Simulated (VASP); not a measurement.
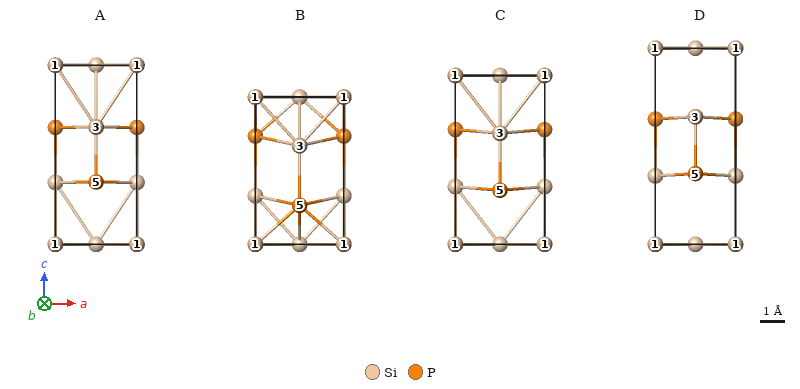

4 geometries from one relaxation of crystalline Si₂P (a generated structure, set up in P4/nmm), in shuffled order. The picture is a ball-and-stick view of the cell of the calculation, seen along the b axis.

The run lets cell and atoms move.

The calculation used Kohn-Sham DFT of a periodic cell, PBE, VASP PAW PBE potentials, recommended (VASP 6.6.1). Settings: plane-wave cutoff 520 eV; k-point mesh 5 × 5 × 3; occupations gaussian; smearing width 0.15 eV; no spin polarisation.

Question: Put them in the order of the run, from the start to the converged end.

Answer: B, C, A, D. They are steps 0, 3, 7, 16, at +265 meV per atom, +137 meV per atom, +17.3 meV per atom relative to the last. The energy falls by 265 meV per atom in 16 geometry steps. The largest force component goes from 1.9 to 0.065 eV/Å. Pressure: 2.93 GPa at the start and 0.13 GPa at the end. The largest moves relative to the cell, 0.81 Å, are those of P atoms. Largest moves by element: P 0.81 Å, Si 0.16 Å. Cell: a = b 3.787 → 3.430 Å (−9.4 %), c 6.308 → 8.398 Å (+33.1 %). Volume +9.2 %. Some distances before and after: P–Si 2.526 → 3.482 Å, Si–Si 2.814 → 3.397 Å, P–Si 2.709 → 2.427 Å, Si–Si 2.678 → 2.425 Å. Near contacts open: P–Si (2.53 → 3.48 Å). Among the angles between lasting bonds that change: P–Si–P 162.6° → 175.3°, Si–P–Si 162.6° → 175.3°, P–Si–P 98.7° → 87.7°. The space group stays P4/nmm (No. 129). It ran on 1 thread of AMD EPYC 9R45 96-Core Processor (Zen 5), on a shared host.

Cost: the PBE cell relaxation behind this (6 atoms in its input) needed 43 s on one MPI rank of AMD EPYC 9R45 (Zen 5). Command: `mpirun -np 1 vasp_std > vasp.out`. The machine was shared, so the time is rough.
